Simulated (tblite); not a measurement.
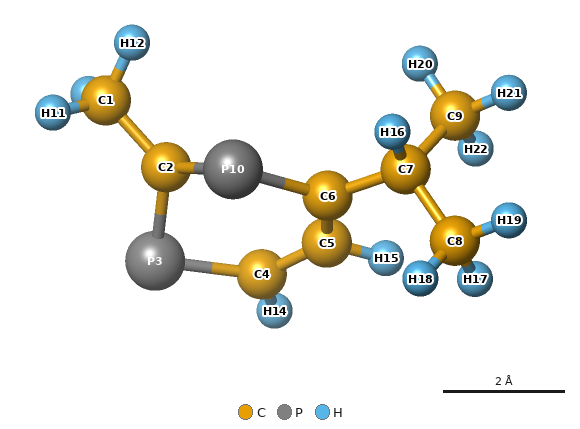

This is the input geometry for a relaxation of C8H12P2. A ball-and-stick model, seen at a tilt.

All numbers below come from GFN2-xTB geometry optimisation, gas phase (tblite 0.8.0).

```xyz
22

C     3.7328    0.4435    0.6769
C     2.5130    0.5092   -0.2072
P     2.6242   -0.0023   -1.9629
C     1.0251   -0.8971   -2.0383
C    -0.0878   -0.6507   -1.1973
C    -0.2636    0.2857   -0.1487
C    -1.5700    0.3886    0.6117
C    -2.7168    0.8190   -0.2928
C    -1.8981   -0.9260    1.3401
P     1.0592    1.5286    0.2807
H     4.3527    1.3243    0.5147
H     3.4362    0.4077    1.7363
H     4.3115   -0.4492    0.4790
H     0.9412   -1.6600   -2.8105
H    -0.9521   -1.2838   -1.4132
H    -1.4776    1.1574    1.4038
H    -2.9344    0.0698   -1.0655
H    -2.4942    1.7534   -0.8023
H    -3.6404    0.9634    0.2903
H    -1.0769   -1.2234    2.0047
H    -2.8043   -0.7968    1.9593
H    -2.0902   -1.7418    0.6405
```

Predict the outcome.

Answer. After 115 geometry steps the energy has fallen by 1.618 eV. P10 moves most after the best rigid fit: 1.00 Å. Largest moves by element: P 1.00 Å, H 0.81 Å, C 0.47 Å. Near-neighbour distances that change, for instance: C6–P10 1.865 → 1.746 Å, P3–C4 1.834 → 1.732 Å, C2–P10 1.841 → 1.740 Å, C2–P3 1.832 → 1.742 Å. Among the angles between lasting bonds that change: P3–C2–P10 117.2° → 129.4°, C2–P10–C6 97.5° → 105.0°, C2–P3–C4 97.0° → 103.3°. Among other motions, torsion angles change about C2–P10 by about 55°, C2–P3 by about 50°, C6–P10 by about 30°.

History of the run:

| step | E − E(0), eV |
| --- | --- |
| 0 | 0.0000 |
| 1 | -0.4088 |
| 2 | -0.7482 |
| 3 | -0.8680 |
| 4 | -1.0801 |
| 5 | -1.1362 |
| 6 | -1.2130 |
| 7 | -1.2319 |
| 8 | -1.2627 |
| 9 | -1.2809 |
| 10 | -1.3023 |
| 16 | -1.4617 |
| 21 | -1.5370 |
| 27 | -1.5727 |
| 32 | -1.5866 |
| 38 | -1.5915 |
| 43 | -1.5934 |
| 49 | -1.5965 |
| 54 | -1.5989 |
| 60 | -1.6013 |
| 65 | -1.6031 |
| 71 | -1.6038 |
| 76 | -1.6041 |
| 82 | -1.6047 |
| 87 | -1.6058 |
| 93 | -1.6099 |
| 98 | -1.6141 |
| 104 | -1.6174 |
| 109 | -1.6178 |
| 115 | -1.6181 |

The structure at the end:

```xyz
22

C     3.8348    0.8440    0.4508
C     2.5231    0.2973   -0.0595
P     2.6266   -0.6601   -1.5108
C     0.9781   -1.0855   -1.8266
C    -0.1549   -0.7592   -1.1102
C    -0.2241   -0.0004    0.0442
C    -1.5694    0.2487    0.6948
C    -2.5052    1.0096   -0.2453
C    -2.2039   -1.0608    1.1649
P     1.1243    0.7281    0.8808
H     4.1110    1.7414   -0.1056
H     3.7642    1.1134    1.5042
H     4.6376    0.1185    0.3226
H     0.8411   -1.6965   -2.7125
H    -1.0915   -1.1442   -1.4986
H    -1.3993    0.8765    1.5799
H    -2.7338    0.4224   -1.1316
H    -2.0435    1.9432   -0.5607
H    -3.4390    1.2400    0.2627
H    -1.5430   -1.5686    1.8643
H    -3.1492   -0.8607    1.6644
H    -2.3944   -1.7275    0.3272
```

The end point in the same view:

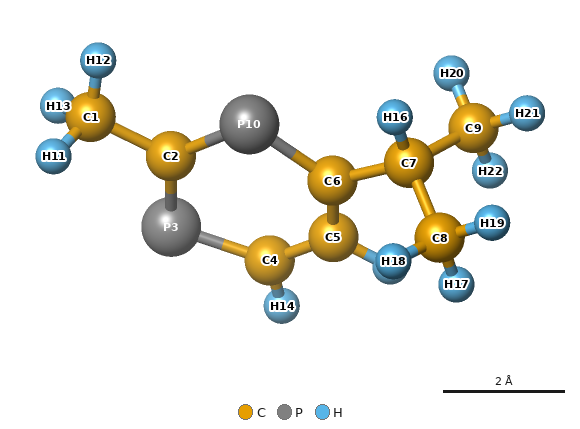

Run time: the GFN2-xTB geometry optimisation behind this (22 atoms in its input) took 1.8 s on one thread of Arm Neoverse N1, with a peak memory of 0.18 GiB. The host was shared with other jobs.
